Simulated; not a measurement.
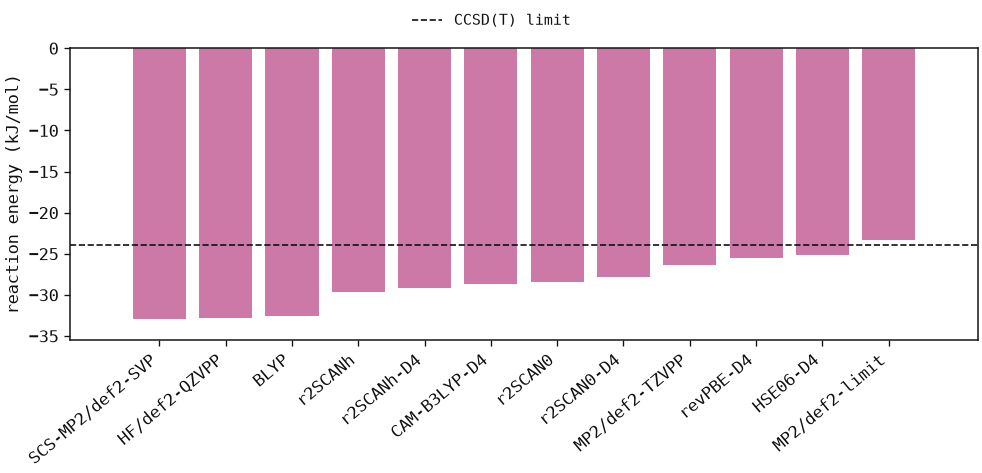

Electronic reaction energy of CH₅F₂GeN ([CH3][Ge]([NH2])([F])[F]) + H₂O (O) → CH₄F₂GeO ([CH3][Ge]([OH])([F])[F]) + NH₃ (N) (SMILES in brackets) at several levels (functionals in def2-TZVPP unless a basis is named), isolated molecules at PBE0-D4 triple-zeta geometries, minima by their frequencies, no zero-point or thermal terms. The line is frozen-core CCSD(T) at the basis limit (MP2 extrapolated from triple and quadruple zeta, plus CCSD(T) less MP2 in a smaller set). No dispersion term is added to BLYP, r2SCANh and r2SCAN0. The distance of SCS-MP2/def2-SVP and MP2/def2-TZVPP to the limit includes basis error.

**What do zero-point energy and temperature add?**

Zero-point change 2.6 kJ/mol; at 298.15 K and 1 bar the CCSD(T) limit plus thermal terms gives an enthalpy of reaction of −22.1 and a free energy of −21.7 kJ/mol (harmonic PBE0-D4 modes, ideal gas).

**Give the values.**

```tsv
level	kJ/mol	less CCSD(T) limit
SCS-MP2/def2-SVP	−32.9	−9.0
HF/def2-QZVPP	−32.8	−8.9
BLYP	−32.5	−8.6
r2SCANh	−29.6	−5.7
r2SCANh-D4	−29.1	−5.2
CAM-B3LYP-D4	−28.7	−4.8
r2SCAN0	−28.4	−4.5
r2SCAN0-D4	−27.8	−3.9
MP2/def2-TZVPP	−26.4	−2.5
revPBE-D4	−25.6	−1.6
HSE06-D4	−25.2	−1.3
MP2/def2-limit	−23.3	0.6
CCSD(T) limit	−23.9	0.0
```

Known limits of this run: no scalar relativity up to krypton; outer-core shells are correlated without core-valence functions, which makes the correlated values less sure.
